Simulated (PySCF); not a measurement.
```
atom    x (Å)    y (Å)    z (Å)
   C   2.3386   0.6677  -0.5454
   C   1.3894  -0.2564  -0.7055
   P   0.0645  -0.3567   0.5247
   C   0.1165  -2.0805   1.1002
   O   0.2035   0.6656   1.6160
   C  -1.4977  -0.1803  -0.4304
   C  -1.5396   1.2241  -1.0252
   C  -2.6897  -0.4423   0.4857
   H   3.1710   0.7760  -1.2477
   H   2.2899   1.3455   0.3143
   H   1.3988  -0.9506  -1.5550
   H  -0.6516  -2.2261   1.8725
   H   1.1030  -2.2603   1.5503
   H  -0.0466  -2.7916   0.2767
   H  -1.4727  -0.9324  -1.2404
   H  -1.4617   1.9732  -0.2224
   H  -0.7101   1.3985  -1.7267
   H  -2.4854   1.3885  -1.5645
   H  -2.6398   0.2141   1.3686
   H  -3.6335  -0.2347  -0.0419
   H  -2.7283  -1.4846   0.8363
```

Geometry: PBE0-D3(BJ)/def2-SVP.

Level of theory: CAM-B3LYP/def2-SVPD, SCF density, gas phase (PySCF).

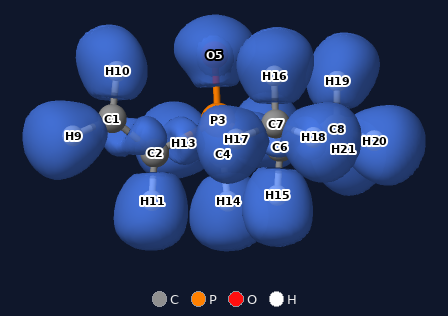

C6H13OP. Isosurface of the ELF at 0.75 (blue), seen from one side. Only the valence region is drawn (cores and ρ < 0.01 e/Å³ removed).

What do the ELF domains correspond to?

The surface consists of three regions between bonded C–C atoms (shared pairs), three regions between bonded C–P atoms (shared pairs), 13 regions around hydrogen nuclei and one region on O in which the atom's valence shell and bonds are merged.

Values along some short contacts:
C–C (1.33 Å): the ELF peaks at about 0.95 between the atoms; a short, multiple covalent bond. P–O (1.50 Å): the ELF peaks at about 0.85 between the atoms, as expected for a polar covalent bond.

Time and hardware: the TDDFT CAM-B3LYP/def2-SVPD run behind this (21 atoms in its input) took 8.4 min of wall time on one thread of Arm Neoverse V2, with a peak memory of 1.3 GiB. The host was shared with other jobs.
